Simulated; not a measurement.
## Electronic structure of CH$_{5}$BFGeNO in real space

The calculation's input:

```
crystal:
  periodic: [false, false, false]
  atoms:
    - { symbol: "N", position_ang: [-2.309, -0.085, 0.4391] }
    - { symbol: B, position_ang: [-1.3204, 0.4823, -0.5476] }
    - { symbol: O, position_ang: [-0.4728, 1.5769, -0.9567] }
    - { symbol: Ge, position_ang: [0.7364, 0.2506, -1.1806] }
    - { symbol: C, position_ang: [1.6941, -0.2759, 0.3748] }
    - { symbol: F, position_ang: [1.1275, -1.3728, 0.9707] }
    - { symbol: H, position_ang: [-1.8818, -0.8203, 0.9578] }
    - { symbol: H, position_ang: [-2.5007, 0.7417, 1.1083] }
    - { symbol: H, position_ang: [0.5741, -0.6279, -2.4039] }
    - { symbol: H, position_ang: [2.7377, -0.4935, 0.1149] }
    - { symbol: H, position_ang: [1.6802, 0.5669, 1.1437] }
basis:
  gaussian: { orbitals: def2-SVP }
hamiltonian:
  xc: pbe
relax:
  f_tol: 0.02
  max_steps: 50
output:
  orbitals: {}
```

Launched as:

```sh
dft run input.yaml --threads 2 --pin off --max-ram 3072MiB --backend cpu --events-out ev --progress --plain --runs-dir out
```

The fields are those of the run's last geometry, not of the input's.

Level of theory: RKS PBE/def2-SVP.

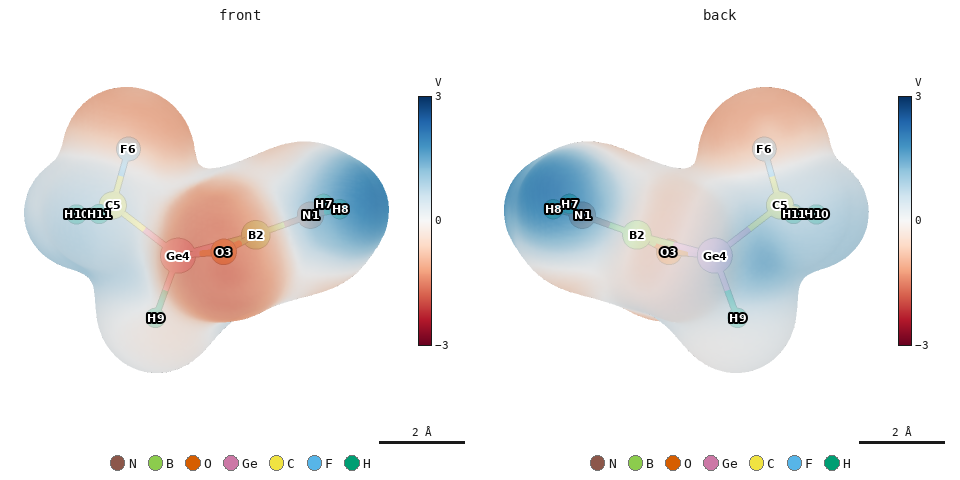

Figure 1. The electrostatic potential painted on the density surface at 0.002 e/bohr³, seen from the front and from behind; red is negative and blue positive.

### Where is the surface potential most negative and most positive?

The most negative region (about −1.6 V) lies over O3, the most positive (about +2.0 V) over H7 and H8. O3 is a likely acceptor of a hydrogen bond.

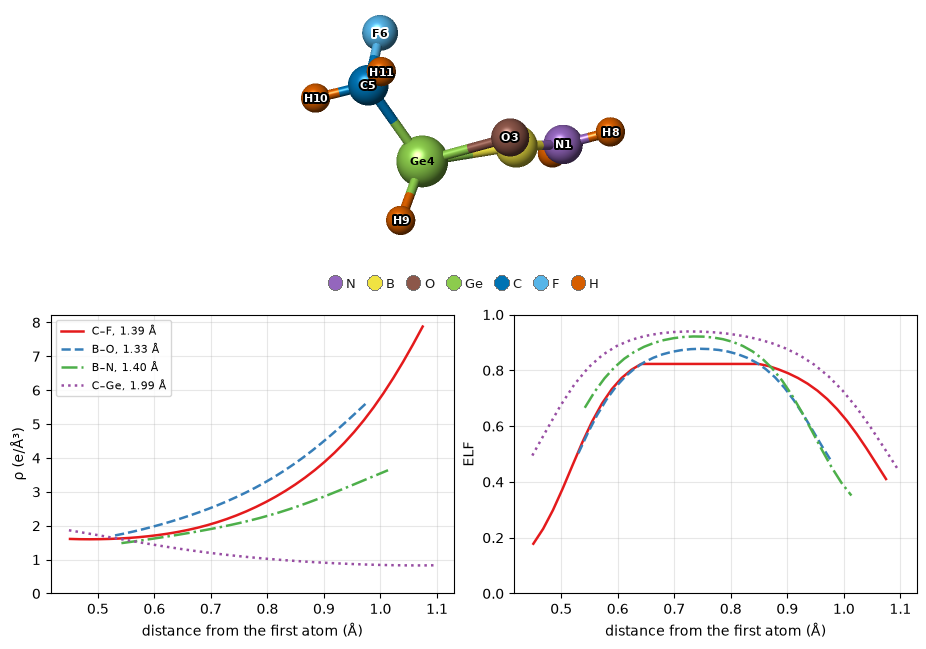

Figure 2. Total electron density and electron localisation function along straight lines between neighbouring atoms. The curves leave out the atomic cores. The structure is drawn too.

### Compare the contacts.

C–F (1.39 Å): the density is about 2 e/Å³ at the midpoint, with its minimum of 1.6 e/Å³ about 0.5 Å from C; the ELF peaks at about 0.80 between the atoms (a polar covalent bond).
B–O (1.33 Å): ρ at the midpoint is about 2.3 e/Å³; the ELF peaks at about 0.90 between the atoms; a polar covalent bond.
B–N (1.40 Å): the density is about 1.9 e/Å³ at the midpoint; the ELF peaks at about 0.90 between the atoms, as expected for a polar covalent bond.
C–Ge (1.99 Å): the density is about 0.84 e/Å³ at the midpoint; the ELF peaks at about 0.95 in the valence shell of C, 0.7 Å from its nucleus, and is about 0.75 at the midpoint.

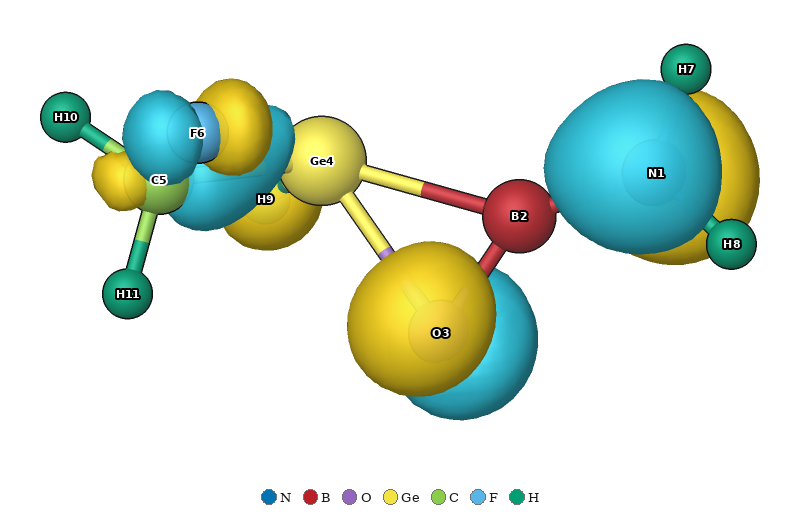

Figure 3. The HOMO−1 at ±0.15 Å⁻³ᐟ² (yellow and cyan are the two phases), seen from one side.

### Where does this orbital lie, and at what energy?

By Hirshfeld shares it lies mainly on N1 (about 35 %), O3 (about 30 %), Ge4 (about 5 %) and F6 (about 5 %); largely a combination of lone pairs on N1, O3 and F6. Its energy is −6.31 eV.

Timing: the PBE/def2-SVP relaxation behind this (11 atoms in its input) took 20 s of wall time on 2 threads of AMD EPYC 9R45 (Zen 5), with a peak memory of 0.24 GiB. The host was shared, so the time is rough. The program was a development build.
